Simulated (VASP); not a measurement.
# BaTiO3: excitons from the Bethe-Salpeter equation

What does the electron-hole attraction do to the spectrum of BaTiO3? The cell has space group Pm-3m. The start is a cell from a database of measured crystal structures.

Program: VASP 6.6.1. Level of theory: LDA, no spin polarisation; plane waves and PAW (Ba_sv_GW, Ti_sv_GW, O_GW), in the first sound run; inputs show where later runs differ. Results are calculated unless marked as measured.

### Step 1. The starting structure

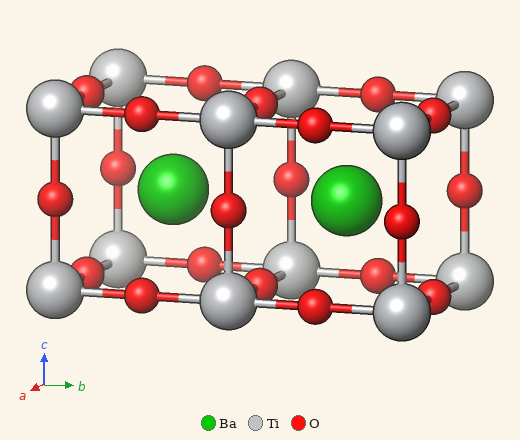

The cell as given, slightly off an axis (barium green, titanium light grey, oxygen red). 1×2×1 cells are drawn. Some periodic images of atoms are drawn too.

Coordinates:

```cif
data_structure
_symmetry_space_group_name_H-M 'Pm-3m'
_symmetry_Int_Tables_number 221
_cell_length_a 4.0060
_cell_length_b 4.0060
_cell_length_c 4.0060
_cell_angle_alpha 90.000
_cell_angle_beta 90.000
_cell_angle_gamma 90.000
_cell_volume 64.29
loop_
_atom_site_label
_atom_site_type_symbol
_atom_site_symmetry_multiplicity
_atom_site_Wyckoff_symbol
_atom_site_fract_x
_atom_site_fract_y
_atom_site_fract_z
_atom_site_occupancy
Ba1 Ba 1 b 0.50000 0.50000 0.50000 1
Ti1 Ti 1 a 0.00000 0.00000 0.00000 1
O1 O 3 d 0.50000 0.00000 0.00000 1
```

### Step 2. Ground state

The orbitals come from a self-consistent LDA run with a tight EDIFF and a narrow smearing. KPOINTS_OPT adds the bands along a path, which shows whether the mesh holds the band edges.

Contents of INCAR:

```
SYSTEM = BaTiO3
PREC = Accurate
ENCUT = 440
EDIFF = 1E-08
NELM = 100
ISMEAR = 0
SIGMA = 0.01
LREAL = .FALSE.
ALGO = Normal
GGA = CA
NBANDS = 26
LASPH = .TRUE.
LORBIT = 11
LWAVE = .TRUE.
LCHARG = .FALSE.
KPAR = 8
```

Contents of POSCAR:

```
BaTiO3
1.0
    4.0060000000      0.0000000000      0.0000000000
    0.0000000000      4.0060000000      0.0000000000
    0.0000000000      0.0000000000      4.0060000000
Ba Ti O
1 1 3
Direct
    0.5000000000      0.5000000000      0.5000000000
    0.0000000000      0.0000000000      0.0000000000
    0.5000000000      0.0000000000      0.0000000000
    0.0000000000      0.5000000000      0.0000000000
    0.0000000000      0.0000000000      0.5000000000
```

Contents of KPOINTS:

```
Automatic mesh
0
Gamma
6 6 6
0 0 0
```

Contents of KPOINTS_OPT:

```
Line mode
12
Line-mode
Reciprocal
  0.00000000   0.00000000   0.00000000 GAMMA
  0.00000000   0.50000000   0.00000000 X

  0.00000000   0.50000000   0.00000000 X
  0.50000000   0.50000000   0.00000000 M

  0.50000000   0.50000000   0.00000000 M
  0.00000000   0.00000000   0.00000000 GAMMA

  0.00000000   0.00000000   0.00000000 GAMMA
  0.50000000   0.50000000   0.50000000 R

  0.50000000   0.50000000   0.50000000 R
  0.00000000   0.50000000   0.00000000 X

  0.50000000   0.50000000   0.00000000 M
  0.50000000   0.50000000   0.50000000 R
```

The projector-augmented-wave data sets are Ba_sv_GW, Ti_sv_GW and O_GW (LDA family, release 64).

The run is started by

```console
$ mpirun -np 8 vasp_std
```

The log of the run:

```text
[banner, memory and clock lines left out]
running    8 mpi-ranks, on    1 nodes
 distrk:  each k-point on    1 cores,    8 groups
 distr:  one band on    1 cores,    1 groups

 POSCAR found type information on POSCAR BaTiO
 POSCAR found :  3 types and       5 ions
|                                                                             |
|           W    W    AA    RRRRR   N    N  II  N    N   GGGG   !!!           |
|           W    W   A  A   R    R  NN   N  II  NN   N  G    G  !!!           |
|           W    W  A    A  R    R  N N  N  II  N N  N  G       !!!           |
|           W WW W  AAAAAA  RRRRR   N  N N  II  N  N N  G  GGG   !            |
|           WW  WW  A    A  R   R   N   NN  II  N   NN  G    G                |
|           W    W  A    A  R    R  N    N  II  N    N   GGGG   !!!           |
|                                                                             |
|     For optimal performance we recommend to set                             |
|       NCORE = 2 up to number-of-cores-per-socket                            |
|     NCORE specifies how many cores store one orbital (NPAR=cpu/NCORE).      |
|     This setting can greatly improve the performance of VASP for DFT.       |
|     The default, NCORE=1 might be grossly inefficient on modern             |
|     multi-core architectures or massively parallel machines. Do your        |
|     Unfortunately you need to use the default for GW and RPA                |
|     calculations (for HF NCORE is supported but not extensively tested      |
|     yet).                                                                   |
|                                                                             |

 LDA part: xc-table for (Slater(with rela. corr.)+CA(PZ))
 , standard interpolation
 POSCAR, INCAR and KPOINTS ok, starting setup
 FFT: planning ... GRIDC
 FFT: planning ... GRID_SOFT
 FFT: planning ... GRID
 WAVECAR not read
 entering main loop
       N       E                     dE             d eps       ncg     rms          rms(c)
DAV:   1     0.618384590681E+03    0.61838E+03   -0.16406E+04  1048   0.149E+03
DAV:   2     0.557059053450E+02   -0.56268E+03   -0.54064E+03  1826   0.691E+02
DAV:   3    -0.581868838475E+02   -0.11389E+03   -0.10731E+03  1742   0.273E+02
DAV:   4    -0.636831912687E+02   -0.54963E+01   -0.54565E+01  1592   0.619E+01
DAV:   5    -0.639658665535E+02   -0.28268E+00   -0.28172E+00  1856   0.203E+01    0.254E+01
DAV:   6    -0.501166220657E+02    0.13849E+02   -0.85924E+01  1920   0.944E+01    0.142E+01
DAV:   7    -0.497319971253E+02    0.38462E+00   -0.10795E+01  1896   0.412E+01    0.210E+01
DAV:   8    -0.499322546764E+02   -0.20026E+00   -0.36196E-01  1920   0.608E+00    0.235E+01
DAV:   9    -0.496724878183E+02    0.25977E+00   -0.32871E-01  1840   0.653E+00    0.112E+01
DAV:  10    -0.494488408116E+02    0.22365E+00   -0.76091E-01  1784   0.107E+01    0.514E+00
DAV:  11    -0.495111668554E+02   -0.62326E-01   -0.22060E-01  1856   0.596E+00    0.803E+00
DAV:  12    -0.494493389489E+02    0.61828E-01   -0.15496E-01  1742   0.611E+00    0.332E+00
DAV:  13    -0.494468992347E+02    0.24397E-02   -0.13750E-02  1904   0.156E+00    0.231E+00
DAV:  14    -0.494467810801E+02    0.11815E-03   -0.43047E-04  1768   0.251E-01    0.210E+00
DAV:  15    -0.494467987745E+02   -0.17694E-04   -0.14592E-04  1480   0.168E-01    0.103E+00
DAV:  16    -0.494467442228E+02    0.54552E-04   -0.45503E-05  1920   0.104E-01    0.544E-01
DAV:  17    -0.494467074456E+02    0.36777E-04   -0.16120E-04  1656   0.130E-01    0.196E-01
DAV:  18    -0.494466992225E+02    0.82231E-05   -0.23615E-05  1888   0.740E-02    0.116E-01
DAV:  19    -0.494466991179E+02    0.10464E-06   -0.12547E-06  1736   0.124E-02    0.263E-02
DAV:  20    -0.494466987291E+02    0.38876E-06   -0.99288E-07  1824   0.146E-02    0.232E-03
DAV:  21    -0.494466987183E+02    0.10785E-07   -0.47833E-08  1392   0.324E-03    0.226E-03
DAV:  22    -0.494466987179E+02    0.40563E-09   -0.22830E-08  1136   0.176E-03
   1 F= -.49446699E+02 E0= -.49446699E+02  d E =0.000000E+00
 Start KPOINTS_OPT (optional k-point list driver)
k-point batch [1-20\72]
       N       E                     dE             ncg
DAV:   1     0.643605552414E+04   -0.59176E+04     1048
DAV:   2    -0.442331575094E+04   -0.10859E+05     1712
DAV:   3    -0.660537381760E+04   -0.21821E+04     1770
DAV:   4    -0.680637140752E+04   -0.20100E+03     1712
DAV:   5    -0.681856096244E+04   -0.12190E+02     1808
DAV:   6    -0.681924445746E+04   -0.68350E+00     1768
DAV:   7    -0.681928325813E+04   -0.38801E-01     1864
DAV:   8    -0.681928618686E+04   -0.29287E-02     1680
DAV:   9    -0.681928635875E+04   -0.17189E-03     1864
DAV:  10    -0.681928637756E+04   -0.18807E-04     1600
DAV:  11    -0.681928637868E+04   -0.11238E-05     1408
DAV:  12    -0.681928637881E+04   -0.13012E-06     1136
DAV:  13    -0.681928637882E+04   -0.48176E-08     1040
[...]
k-point batch [61-72\72]
       N       E                     dE             ncg
DAV:   1     0.120476988571E+05   -0.12558E+05      632
DAV:   2     0.568362688764E+04   -0.63641E+04     1040
DAV:   3     0.436967458265E+04   -0.13140E+04     1052
DAV:   4     0.428229016706E+04   -0.87384E+02     1024
DAV:   5     0.427941523528E+04   -0.28749E+01     1072
DAV:   6     0.427929877496E+04   -0.11646E+00     1032
DAV:   7     0.427929321827E+04   -0.55567E-02     1112
DAV:   8     0.427929299977E+04   -0.21850E-03     1016
DAV:   9     0.427929298996E+04   -0.98124E-05     1128
DAV:  10     0.427929298952E+04   -0.43842E-06      984
DAV:  11     0.427929298950E+04   -0.13554E-07      696
DAV:  12     0.427929298950E+04   -0.15552E-08      660
 writing wavefunctions
```

Elapsed: 32 s, on 8 MPI ranks of AMD EPYC 7R43, shared host; peak memory 1.4 GiB.

The logs omit lines about the potential files and the build; timing stands in the text.

From OUTCAR (step 2):

```text
ion  position               nearest neighbor table
   1  0.500  0.500  0.500-
   2  0.000  0.000  0.000-   3 2.00   4 2.00   5 2.00   5 2.00   4 2.00   3 2.00
   3  0.500  0.000  0.000-   2 2.00   2 2.00
   4  0.000  0.500  0.000-   2 2.00   2 2.00
   5  0.000  0.000  0.500-   2 2.00   2 2.00

  LATTYP: Found a simple cubic cell.
 ALAT       =     4.0060000000

 Subroutine GETGRP returns: Found 48 space group operations
 (whereof 48 operations were pure point group operations)

The static configuration has the point symmetry O_h .

 Found     20 irreducible k-points:

   k-points           NKPTS =     20   k-points in BZ     NKDIM =     20   number of bands    NBANDS=     26

   dimension x,y,z NGX =    28 NGY =   28 NGZ =   28
   dimension x,y,z NGXF=    56 NGYF=   56 NGZF=   56

   ENCUT  =  440.0 eV  32.34 Ry    5.69 a.u.   6.85  6.85  6.85*2*pi/ulx,y,z

   NELECT =      40.0000    total number of electrons

 k-points in reciprocal lattice and weights: Automatic mesh
   0.00000000  0.00000000  0.00000000       0.005
   0.16666667  0.00000000  0.00000000       0.028
   0.33333333  0.00000000  0.00000000       0.028
   0.50000000  0.00000000  0.00000000       0.014
   0.16666667  0.16666667  0.00000000       0.056
   0.33333333  0.16666667  0.00000000       0.111
   0.50000000  0.16666667  0.00000000       0.056
   0.33333333  0.33333333  0.00000000       0.056
   0.50000000  0.33333333  0.00000000       0.056
[...]
0.50000000  0.50000000  0.33333333       0.028
   0.50000000  0.50000000  0.50000000       0.005

 average (electrostatic) potential at core
       1 -69.0044       2 -97.2493       3 -69.3691       4 -69.3691       5 -69.3691

 E-fermi :   5.2327

 k-point     1 :       0.0000    0.0000    0.0000
  band No.  band energies     occupation
    ...
     16       3.8889      2.00000
     17       3.8889      2.00000
     18       4.9079      2.00000
     19       4.9079      2.00000
     20       4.9079      2.00000
     21       6.7263      0.00000
     22       6.7263      0.00000
     23       6.7263      0.00000
     24       9.0011      0.00000
     25       9.2687      0.00000
    ...

 k-point     2 :       0.1667    0.0000    0.0000
  band No.  band energies     occupation
    ...
     16       3.6080      2.00000
     17       3.6673      2.00000
     18       4.2785      2.00000
     19       4.7192      2.00000
     20       4.7192      2.00000
     21       6.7583      0.00000
     22       7.2581      0.00000
     23       7.2581      0.00000
     24       9.0031      0.00000
     25       9.7199      0.00000
    ...

 k-point     3 :       0.3333    0.0000    0.0000
  band No.  band energies     occupation
    ...
     16       3.2730      2.00000
     17       3.2771      2.00000
     18       3.4189      2.00000
     19       4.4471      2.00000
     20       4.4471      2.00000
     21       6.8243      0.00000
     22       8.1155      0.00000
     23       8.1155      0.00000
     24       9.0059      0.00000
     25      10.6330      0.00000
    ...

  Total       -4.7870297     -4.7870297     -4.7870297      0.0000000      0.0000000     -0.0000000
  in kB     -119.3009409   -119.3009409   -119.3009409      0.0000000      0.0000000     -0.0000000
  external PRESSURE =    -119.3009409 kB  Pullay stress =       0.0000000 kB

  energy-cutoff  :      440.00
  volume of cell :       64.29
      direct lattice vectors                 reciprocal lattice vectors
     4.006000000  0.000000000  0.000000000     0.249625562  0.000000000  0.000000000
     0.000000000  4.006000000  0.000000000     0.000000000  0.249625562  0.000000000
     0.000000000  0.000000000  4.006000000     0.000000000  0.000000000  0.249625562

 POSITION                                       TOTAL-FORCE (eV/Angst)
 -----------------------------------------------------------------------------------
      2.00300      2.00300      2.00300         0.000000      0.000000      0.000000
      0.00000      0.00000      0.00000         0.000000      0.000000      0.000000
      2.00300      0.00000      0.00000         0.000000      0.000000      0.000000
      0.00000      2.00300      0.00000         0.000000      0.000000      0.000000
      0.00000      0.00000      2.00300         0.000000      0.000000      0.000000
 -----------------------------------------------------------------------------------
    total drift:                                0.000000      0.000000     -0.000000

  FREE ENERGIE OF THE ION-ELECTRON SYSTEM (eV)
  ---------------------------------------------------
  free  energy   TOTEN  =       -49.4466987179 eV

  energy  without entropy=      -49.4466987179  energy(sigma->0) =      -49.44669872

 total charge
# of ion       s       p       d       f       tot
--------------------------------------------------
    1        2.466   5.715   0.315   0.078   8.574
    2        2.211   6.119   1.416   0.035   9.781
    3        1.535   3.404   0.000   0.000   4.940
    4        1.535   3.404   0.000   0.000   4.940
    5        1.535   3.404   0.000   0.000   4.940
--------------------------------------------------
tot          9.283  22.046   1.731   0.113  33.173

[... 3 further parts left out ...]
```

Numbers from this step:

| Quantity | Value |
| --- | --- |
| free energy (TOTEN) | -49.45 eV |
| Fermi energy | 5.233 eV |
| pressure | -11.93 GPa |
| least gap on mesh and path | 1.711 eV |
| least direct gap on mesh and path | 1.818 eV |

The highest empty bands on the path are converged less tightly, to about 0.1 eV. Electronic bands along the path, in eV, zero at the valence-band top; v1 is the highest filled band, c1 the lowest empty one:

| point | v4 | v3 | v2 | v1 | c1 | c2 | c3 | c4 |
| --- | --- | --- | --- | --- | --- | --- | --- | --- |
| Γ | -1.13 | -0.11 | -0.11 | -0.11 | 1.71 | 1.71 | 1.71 | 3.99 |
| X | -1.84 | -1.84 | -0.68 | -0.68 | 1.84 | 3.49 | 3.49 | 3.99 |
| M | -1.71 | -0.83 | -0.83 | -0.05 | 3.51 | 3.51 | 3.92 | 4.83 |
| Γ | -1.13 | -0.11 | -0.11 | -0.11 | 1.71 | 1.71 | 1.71 | 3.99 |
| R | -2.35 | 0.00 | 0.00 | 0.00 | 4.18 | 4.18 | 4.18 | 6.76 |
| X | -1.84 | -1.84 | -0.68 | -0.68 | 1.84 | 3.49 | 3.49 | 3.99 |
| jump to M | -1.71 | -0.83 | -0.83 | -0.05 | 3.51 | 3.51 | 3.92 | 4.83 |
| R | -2.35 | 0.00 | 0.00 | 0.00 | 4.18 | 4.18 | 4.18 | 6.76 |

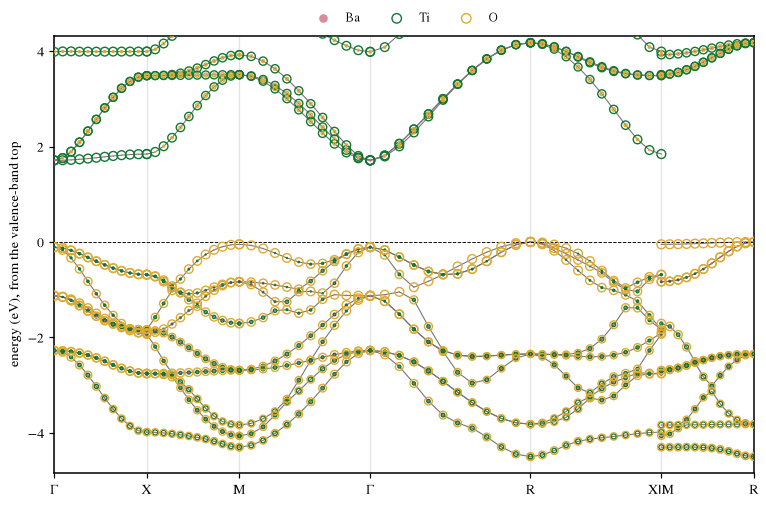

Electronic bands along the path; dots are coloured as in the legend, and their area grows with the weight.

The cell has a gap of 1.71 eV on mesh and path and a pressure of -11.9 GPa, which holds the misfit of the given cell and coordinates with this functional, and any error of cutoff, mesh and data sets. Spin-orbit coupling is left out, which can shift or reorder these edges.

### Step 3. Empty bands

ALGO = Exact makes the empty bands from the converged ground state in one step. LOPTICS writes the k-derivatives of the orbitals (WAVEDER), which give the long-wavelength limit of the screening.

Contents of INCAR:

```
SYSTEM = BaTiO3
PREC = Accurate
ENCUT = 440
ISMEAR = 0
SIGMA = 0.01
LREAL = .FALSE.
GGA = CA
NBANDS = 152
LASPH = .TRUE.
ALGO = Exact
NELM = 1
LWAVE = .TRUE.
LCHARG = .FALSE.
LOPTICS = .TRUE.
NEDOS = 1000
CSHIFT = 0.1
```

POSCAR is that of step 2.

KPOINTS is that of step 2.

The run is started by

```console
$ mpirun -np 8 vasp_std
```

The log of the run:

```text
[banner, memory and clock lines left out]
running    8 mpi-ranks, on    1 nodes
 distrk:  each k-point on    8 cores,    1 groups
 distr:  one band on    1 cores,    8 groups

 POSCAR found type information on POSCAR BaTiO
 POSCAR found :  3 types and       5 ions
 [... a notice as in an earlier step ...]

 LDA part: xc-table for (Slater(with rela. corr.)+CA(PZ))
 , standard interpolation
 found WAVECAR, reading the header
  number of bands has changed, file:    26 present:   152
  trying to continue reading WAVECAR, but it might fail
 POSCAR, INCAR and KPOINTS ok, starting setup
 FFT: planning ... GRIDC
 FFT: planning ... GRID_SOFT
 FFT: planning ... GRID
 reading WAVECAR
 random initialization beyond band           26
 the WAVECAR file was read successfully
 initial charge from wavefunction
 entering main loop
       N       E                     dE             d eps       ncg     rms          rms(c)
DIA:   1    -0.494466987185E+02   -0.49447E+02    0.00000E+00     0   0.000E+00
   1 F= -.49446699E+02 E0= -.49446699E+02  d E =-.359055E-90
 writing wavefunctions
 optical routines
 imaginary and real dielectric function
 recalculating local potential from charge density
 direction            1
 direction            2
 direction            3
```

Wall time 36 s (8 MPI ranks); peak memory 1.9 GiB; 4.6 min of CPU time.

OUTCAR, selected parts (step 3):

```text
The static configuration has the point symmetry O_h .

 Found     20 irreducible k-points:

   k-points           NKPTS =     20   k-points in BZ     NKDIM =     20   number of bands    NBANDS=    152

   NELECT =      40.0000    total number of electrons

 E-fermi :   5.1568

 k-point     1 :       0.0000    0.0000    0.0000
  band No.  band energies     occupation
    ...
     16       3.8889      2.00000
     17       3.8889      2.00000
     18       4.9079      2.00000
     19       4.9079      2.00000
     20       4.9079      2.00000
     21       6.7263      0.00000
     22       6.7263      0.00000
     23       6.7263      0.00000
     24       9.0011      0.00000
     25       9.0011      0.00000
    ...

 k-point     2 :       0.1667    0.0000    0.0000
  band No.  band energies     occupation
    ...
     16       3.6080      2.00000
     17       3.6673      2.00000
     18       4.2785      2.00000
     19       4.7192      2.00000
     20       4.7192      2.00000
     21       6.7583      0.00000
     22       7.2581      0.00000
     23       7.2581      0.00000
     24       9.0030      0.00000
     25       9.6820      0.00000
    ...

  Total       -4.7871005     -4.7871005     -4.7871005      0.0000000      0.0000000     -0.0000000
  in kB     -119.3027047   -119.3027047   -119.3027047      0.0000000      0.0000000     -0.0000000
  external PRESSURE =    -119.3027047 kB  Pullay stress =       0.0000000 kB

  FREE ENERGIE OF THE ION-ELECTRON SYSTEM (eV)
  ---------------------------------------------------
  free  energy   TOTEN  =       -49.4466987185 eV

  energy  without entropy=      -49.4466987185  energy(sigma->0) =      -49.44669872

 plasma frequency squared (from intraband transitions) (eV^2)
  --------------------------------------------------------------------------------------
       0.000      -0.000       0.000
      -0.000       0.000      -0.000
       0.000      -0.000       0.000

[... 9 parts as in an earlier step ...]

[... 4 further parts left out ...]
```

WAVECAR now holds 152 bands for 40 electrons. Its independent-particle dielectric tensor has xx, yy, zz = 7.1, 7.1, 7.1 on this mesh, which isn't tested for convergence in mesh or bands and lacks local fields.

[end of part 1 of 3]

[Lines on the potential files, build, host, timing and source positions are cut from VASP's logs without a mark.]

[Logs are printed without paths, hosts, clocks, repeated set-up lines and the standing remarks that a program may print on its own settings, such as how far it seeks lower states.]

[Hosts, paths, dates, database ids (printed as entryN), source tags and the programs' standing remarks are cut or masked in the printed files.]

[Pressures printed for these runs are not shown converged in the cutoff: they can be off by several GPa and have the wrong sign.]

[In band tables of VASP the shares of atoms and orbitals are scaled to a sum of 1 inside the atoms' spheres.]
